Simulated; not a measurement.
# States layer by layer in WSi₂As₄ monolayer

The density of states of WSi₂As₄ monolayer, projected onto the atoms of each layer (PBE-D3(BJ), 18 × 18 k-points in the plane). Symbols along the top name the layers, the dashed line is the valence edge. The brightest or darkest 1 % of values share one colour.

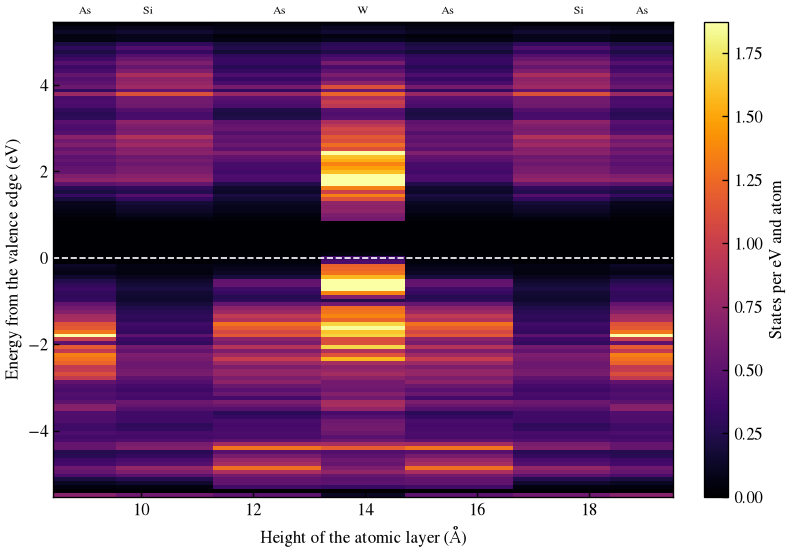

On this mesh of k-points the gap is 0.79 eV, and no layer has states in it. In the top 1 eV of the valence band the W layer at 14.0 Å has the most states per atom (1.28 per eV), in the lowest 1 eV of the conduction band the W layer at 14.0 Å (0.94). Spin–orbit coupling is left out. Whether such a sheet can be made isn't tested here.

Values given without a source come from calculations.

The run (SCF, bands and DOS, PBE-D3(BJ), Si2As4W, 7 atoms, k-mesh 18×18×1, cutoff 420 eV) took 15 s on 4 threads of Intel Xeon 6975P-C (Granite Rapids), shared host.
